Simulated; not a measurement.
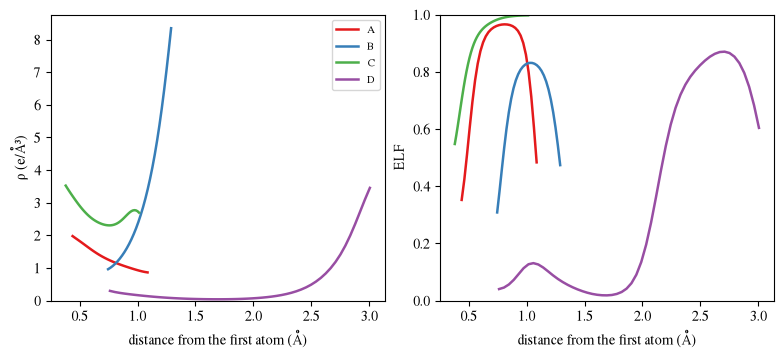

Figure. CH$_{5}$FSi···NH$_{3}$. Electron density and electron localisation function along straight lines between neighbouring atoms. The curves leave out the atomic cores.

The reactant side of a reaction path; geometry: PBE0-D4/def2-TZVP.

Theory: RKS PBE0-D4/def2-TZVPP.

```xyz
12

Si   -1.2715   -0.5728    0.1836
F    -0.4523   -1.6308   -0.7154
H    -2.6955   -0.9961    0.1081
H    -0.7974   -0.7178    1.5820
C    -1.0361    1.1407   -0.4706
H     1.8160   -1.0438   -0.2490
N     2.0965   -0.2377    0.2974
H    -1.6305    1.8488    0.1141
H     0.0181    1.4125   -0.3890
H    -1.3510    1.2139   -1.5141
H     2.9117    0.1623   -0.1509
H     2.3921   -0.5791    1.2038
```

Question: Which curve belongs to which contact (C–Si, N–H, Si–F and Si–N)? The first atom named is at distance zero.

Answer: Curve A: C–Si (1.85 Å): ρ is about 1 e/Å³ halfway; the ELF peaks at about 0.95 between the atoms, as expected for a covalent bond. Curve B: Si–F (1.61 Å): ρ at the midpoint is about 1.1 e/Å³; the ELF peaks at about 0.85 in the valence shell of F, 0.6 Å from its nucleus, and is about 0.55 at the midpoint. Curve C: N–H (1.01 Å): the density is about 2.9 e/Å³ at the midpoint; the ELF climbs to about 1 towards the hydrogen, as it does in any bond to H: a covalent bond by its length. Curve D: Si1···N7 (3.39 Å): the density falls to about 0.04 e/Å³ on the way; the ELF dips to about 0 between them: a weak contact between the two molecules.

Run time: the PBE0-D4/def2-TZVPP run behind this (12 atoms in its input) needed 5.5 s on 4 threads of AMD EPYC. Command: `dft run in.yaml --threads 4 --pin off --events-out ev --progress --plain --max-ram 9574MiB`. The host was shared with other jobs. The program was a development build.
